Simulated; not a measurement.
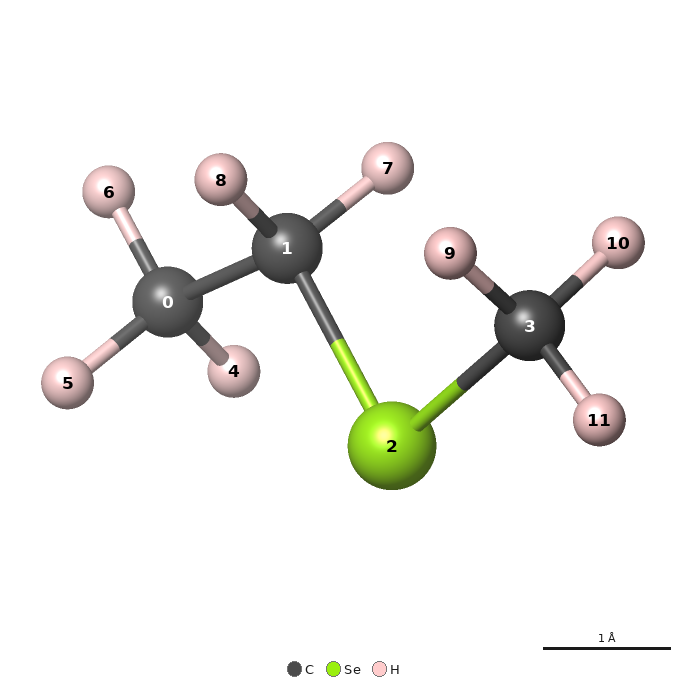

The structure as it stands in the input. Atoms are numbered from 0, in the order of the input.

Input file:

```yaml
crystal:
  periodic: [false, false, false]
  atoms:
    - {symbol: C, position_ang: [0.584675, 1.766075, -0.836168]}
    - {symbol: C, position_ang: [0.402247, 0.561704, 0.062604]}
    - {symbol: Se, position_ang: [-0.895252, -0.670834, -0.717788]}
    - {symbol: C, position_ang: [-0.823742, -2.011807, 0.682749]}
    - {symbol: H, position_ang: [0.950019, 1.472670, -1.822846]}
    - {symbol: H, position_ang: [-0.355269, 2.305797, -0.971614]}
    - {symbol: H, position_ang: [1.309902, 2.459329, -0.402413]}
    - {symbol: H, position_ang: [1.340791, 0.019370, 0.192093]}
    - {symbol: H, position_ang: [0.032998, 0.855405, 1.047060]}
    - {symbol: H, position_ang: [-1.135774, -1.584053, 1.635007]}
    - {symbol: H, position_ang: [0.181722, -2.423645, 0.763710]}
    - {symbol: H, position_ang: [-1.515317, -2.805116, 0.401506]}
basis:
  gaussian: {orbitals: "6-31G*"}
magnetization: {spin_polarized: true, initial_magnetization: 0}
hamiltonian: {xc: {name: PBE}}
md: {timestep: 1 fs, n_steps: 50, ensemble: nve, temperature: 1000, initial_velocities: maxwell_boltzmann, seed: 666}
```

It was started with:

```sh
dft run in.yaml --threads 4 --pin off --events-out ev --progress --plain --max-ram 10444MiB
```

Result (its end):

```
mean field -68568.17570257 eV, -2519.8339798906 hartree, gradient 3.1e-5 eV, S^2 0.000000; 1 other end points of the search recorded, 0 dependent functions left out
the calculation of the forces begins
reference -68568.17572862 eV, -2519.8339808479 hartree; 30, 30 occupied and 66, 66 virtual orbitals, 1229 factors
md step    50: t =    50.00 fs  T =   560.4 K  F+E_penalty+E_count = -68568.17570257 eV  E_kin = 0.724431 eV  conserved = -68567.45127138 eV  (33 SCF iters)
Total energy: -68568.17572862 eV, -2519.8339808479 hartree
Atom 0 at     0.318960     1.944930    -0.573754 Å, force     0.452403     1.482040    -0.258974 eV/Å
Atom 1 at     0.718047     0.500486    -0.260216 Å, force    -1.025630    -0.653713     0.200723 eV/Å
Atom 2 at    -0.829426    -0.724708    -0.754835 Å, force     0.017477    -0.400748     0.390992 eV/Å
Atom 3 at    -1.174467    -1.846576     0.912560 Å, force     0.052278    -0.341879    -0.142334 eV/Å
Atom 4 at     0.629207     2.274945    -1.653565 Å, force    -0.578392    -0.498344     1.689709 eV/Å
Atom 5 at    -0.808733     2.075419    -0.446045 Å, force     1.212720    -0.020181    -0.202151 eV/Å
Atom 6 at     0.837774     2.665836     0.188027 Å, force    -0.665761    -0.928161    -1.254124 eV/Å
Atom 7 at     1.597736     0.079510    -0.787756 Å, force    -0.073888     0.437207     0.414152 eV/Å
Atom 8 at     0.719195     0.321037     0.832184 Å, force     0.579509     0.115651    -0.212381 eV/Å
Atom 9 at    -0.896355    -1.393506     1.903494 Å, force    -0.818195     0.449623    -0.738786 eV/Å
Atom 10 at    -0.572020    -2.780808     0.952385 Å, force    -0.260293     0.107838    -0.652739 eV/Å
Atom 11 at    -2.272517    -2.092525     0.737629 Å, force     1.107773     0.250666     0.765913 eV/Å
Dipole moment:     0.184435     0.058420     0.305563 e Å
```

Self-consistency was reached.

The run behind this (12 atoms in its input) took 83 s on 4 threads of Arm Neoverse V1. The host was shared, so the time is rough. The program was a development build.
